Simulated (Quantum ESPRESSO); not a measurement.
# Band structure of MoSeS

A single layer of MoSeS with a hexagonal cell, 3.2 Å from its lowest to its highest nuclei, with a = 3.252 Å in the plane. These bands were calculated in Quantum ESPRESSO with the PBE functional (a plane-wave cutoff of 1415 eV). Dots are the computed points. Zero is the top of the valence band.

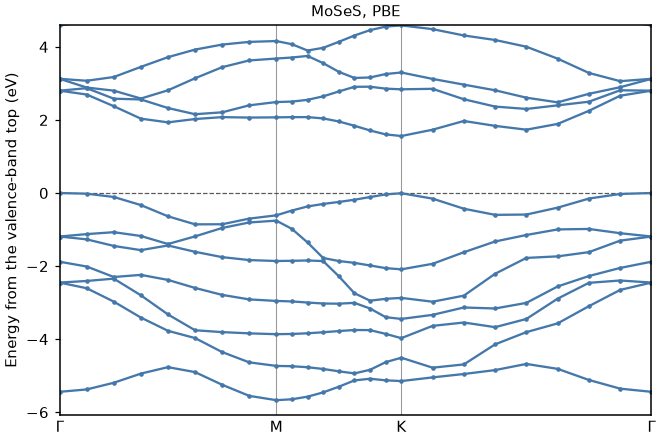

## Exercises

1. Where on the path is the highest filled state?
2. Where does the lowest empty state lie?
3. Is the gap on this path direct, and how large is it?

## Answers

1. At Γ. Another maximum, at K, lies only 6 meV lower.
2. At K.
3. It is indirect, but only by 6 meV: 1.56 eV.

PBE as a rule gives too small a gap, so the measured one is probably larger. Spin–orbit coupling isn't included.

Measured cost of this study's runs, whether or not they are used above (Quantum ESPRESSO's pw.x, PBE, MoSeS, 3 atoms, cutoff 104 Ry), all on 4 MPI ranks of Arm Neoverse V1, shared host:

| run | k-mesh | wall time |
| --- | --- | --- |
| SCF | 12×12×1 | 50 s |
| bands at fixed density | – | 17 s |

Each time is that of one step. Some steps read the files of earlier runs, which need not all be listed here.

[This study's Quantum ESPRESSO runs used version 7.5.]
